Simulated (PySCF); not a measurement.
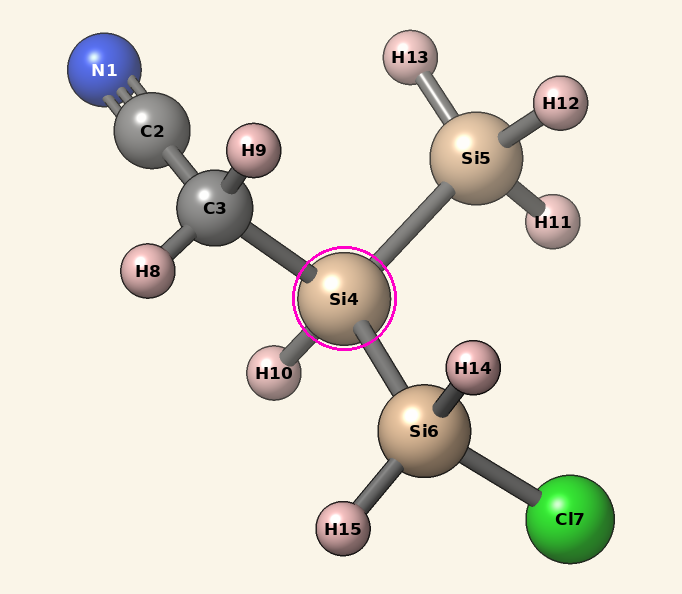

Distant atoms are faded towards the background colour. Circles mark the stereogenic atoms. The computed structure is the end point of a GFN2-xTB optimisation. No frequency run is at hand to confirm it as a minimum.

Question: Give the R/S and E/Z labels.

Answer: Si4: S (priorities Si6 > Si5 > C3 > H10).

Question: Write the isomeric SMILES.

Answer: N#CC[Si@@H]([SiH3])[SiH2]Cl

Cost: the TDDFT B3LYP/def2-SVPD run behind this (15 atoms in its input) took 1.7 min on one thread of Intel Xeon at 2.5 GHz, with a peak memory of 0.85 GiB. The host was shared with other jobs, which can slow a run.
